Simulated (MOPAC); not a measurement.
# C2H2F (SMILES C=[C]F): AM1

What is the vertical ionisation energy of C2H2F at AM1? 

The results are computed with MOPAC 23.2.5.

20 further runs of the same task are left out: 20 set aside as unsound or not needed.

## 1. The system as given

The species is C2H2F (5 atoms), meant as a doublet with charge 0. SMILES: `C=[C]F`. The shape was relaxed beforehand at AM1.

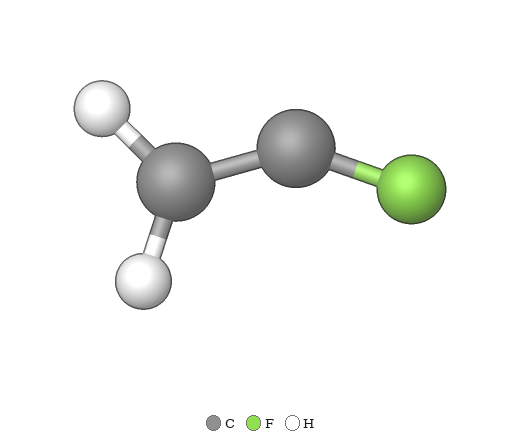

Viewed from a chosen angle; carbon grey, fluorine green, hydrogen white.

## 2. The harmonic vibrations at AM1

Contents of run.mop:

```
AM1 DOUBLET THERMO FORCE AUX(PRECISION=6) T=10M THREADS=1
C2H2F

C 0.529963 1 -0.219350 1 -0.004843 1
C -0.605413 1 0.354830 1 0.324026 1
F -1.784761 1 0.674338 1 -0.090295 1
H 0.726467 1 -0.659683 1 -0.992568 1
H 1.341962 1 -0.274317 1 0.731011 1
```

Command:

```
$ mopac run.mop
```

run.out, cut to the lines that bear on the results:

```text
MOPAC v23.2.5
AM1 CALCULATION RESULTS
[...]
           Empirical Formula: C2 H2 F  =     5 atoms
      MOLECULAR POINT GROUP   :   Cs
[...]
 DIPOLE           X         Y         Z       TOTAL
 POINT-CHG.    -1.154    -0.158     0.000     1.165
 HYBRID         0.043     0.436     0.000     0.438
 SUM           -1.111     0.279     0.000     1.145
          GRADIENT NORM =   0.01401
[...]
          ZERO POINT ENERGY      19.550 KCAL/MOL
[...]
 FREQUENCY           397.31         C 1 -- H 4         +28.5% (129.1%)      3.2%
[...]
 FREQUENCY           513.44         C 1 -- H 4         +32.5% ( 65.3%)      0.0%
[...]
 FREQUENCY          1379.96         C 1 -- H 5         +41.7% ( 69.5%)      2.1%
[...]
 FREQUENCY          1903.93         C 1 -- C 2         +50.1% ( 92.3%)     96.2%
[...]
 FREQUENCY          3153.53         C 1 -- H 4         +84.1% ( 93.7%)     99.7%
[...]
 FREQUENCY          3204.16         C 1 -- H 5         +86.1% ( 92.3%)     99.2%
[...]
   TEMP. (K)   PARTITION FUNCTION   H.O.F.    ENTHALPY  HEAT CAPACITY ENTROPY
                                   KCAL/MOL   CAL/MOLE    CAL/K/MOL  CAL/K/MOL
 298.00  VIB.     0.1310D+01                   399.6210     3.8725     1.8781
         ROT.     0.7450D+04                   888.2803     2.9808    20.6986
         INT.     0.9762D+04                  1287.9013     6.8534    22.5767
         TRA.     0.2922D+27                  1480.4672     4.9680    37.3380
         TOT.                        7.783    2768.3685    11.8214    59.9147
 200.00  VIB.     0.1090D+01                   112.9002     1.9838     0.7364
         ROT.     0.4096D+04                   596.1613     2.9808    19.5099
[...]
           FORCE CONSTANT IN CARTESIAN COORDINATES (Millidynes/A)
    ATOM   CHEMICAL       X               Y               Z
   NUMBER   SYMBOL  FORCE CONSTANT  FORCE CONSTANT  FORCE CONSTANT
      1       C       13.366147        8.378288        1.545472
      2       C       16.502823        4.680704        0.766343
      3       F        7.590794        3.443296        0.243975
      4       H        2.245240        3.984643        0.201020
      5       H        2.002231        4.382105        0.284757
[...]
 * JOB ENDED NORMALLY *
[...]
```

Run time: 0.12 s. Hardware: 1 thread of Arm Neoverse N1, shared host.

## 3. The singlet cation: the energy at AM1

Contents of c2h2f.mop:

```
CHARGE=1 1SCF DISP SINGLET AM1 AUX(PRECISION=6) T=10M THREADS=1
energy of C2H2F

C      0.529963 +1    -0.219350 +1    -0.004843 +1
C     -0.605413 +1     0.354830 +1     0.324026 +1
F     -1.784761 +1     0.674338 +1    -0.090295 +1
H      0.726467 +1    -0.659683 +1    -0.992568 +1
H      1.341962 +1    -0.274317 +1     0.731011 +1
```

Command:

```
$ mopac c2h2f.mop
```

c2h2f.out, cut to the lines that bear on the results:

```text
MOPAC v23.2.5
AM1 CALCULATION RESULTS
[...]
           Empirical Formula: C2 H2 F  =     5 atoms
      MOLECULAR POINT GROUP   :   Cs
[...]
     SCF FIELD WAS ACHIEVED
[...]
                              SUM =        231.73491 KCAL/MOL = FINAL HEAT OF FORMATION
          TOTAL ENERGY            =       -756.82489 EV
          ELECTRONIC ENERGY       =      -1499.62956 EV
          CORE-CORE REPULSION     =        742.80466 EV
          COSMO AREA              =         77.97 SQUARE ANGSTROMS
          COSMO VOLUME            =         59.29 CUBIC ANGSTROMS
          IONIZATION POTENTIAL    =         18.107005 EV
          HOMO LUMO ENERGIES (EV) =        -18.107 -9.125
          NO. OF FILLED LEVELS    =          8
          MOLECULAR WEIGHT        =         45.0362         POINT GROUP:  Cs
[...]
                             CARTESIAN COORDINATES
   1    C        0.529963000    -0.219350000    -0.004843000
   2    C       -0.605413000     0.354830000     0.324026000
   3    F       -1.784761000     0.674338000    -0.090295000
   4    H        0.726467000    -0.659683000    -0.992568000
   5    H        1.341962000    -0.274317000     0.731011000
           Empirical Formula: C2 H2 F  =     5 atoms
      MOLECULAR POINT GROUP   :   Cs
[...]
              NET ATOMIC CHARGES AND DIPOLE CONTRIBUTIONS
  ATOM NO.   TYPE          CHARGE      No. of ELECS.   s-Pop       p-Pop
    1          C          -0.102778        4.1028     1.26291     2.83987
    2          C           0.354452        3.6455     1.26113     2.38442
    3          F           0.178400        6.8216     1.90075     4.92085
    4          H           0.315835        0.6842     0.68417
    5          H           0.254091        0.7459     0.74591
 DIPOLE           X         Y         Z       TOTAL
 POINT-CHG.     3.409    -1.485    -0.335     3.733
 HYBRID        -0.471     0.388     0.546     0.819
 SUM            2.938    -1.097     0.211     3.143
[...]
 * JOB ENDED NORMALLY *
[...]
```

Run time: 0.04 s. Hardware: 1 thread of Arm Neoverse N1, shared host.

## 4. Results

Level: AM1.

```
                                          quantity           value
                     run 2, AM1: heat of formation    7.8 kcal/mol
            run 2, AM1: lowest harmonic wavenumber        397 cm⁻¹
           run 2, AM1: highest harmonic wavenumber       3204 cm⁻¹
                     run 2, AM1: zero-point energy     81.8 kJ/mol
                      singlet cation: total energy    -27.81280 Eh
                       singlet cation: HOMO energy       -18.11 eV
                       singlet cation: LUMO energy        -9.12 eV
                     singlet cation: HOMO–LUMO gap         8.98 eV
                 singlet cation: heat of formation  231.7 kcal/mol
vertical ionisation energy (to the singlet cation)        9.711 eV
```

In words: Removing an electron at fixed nuclei costs 9.71 eV (224 kcal/mol). Only the singlet of the ionised species was computed; a triplet could lie lower. All 9 modes (run 2, AM1) are real, so the shape is a minimum at this level.
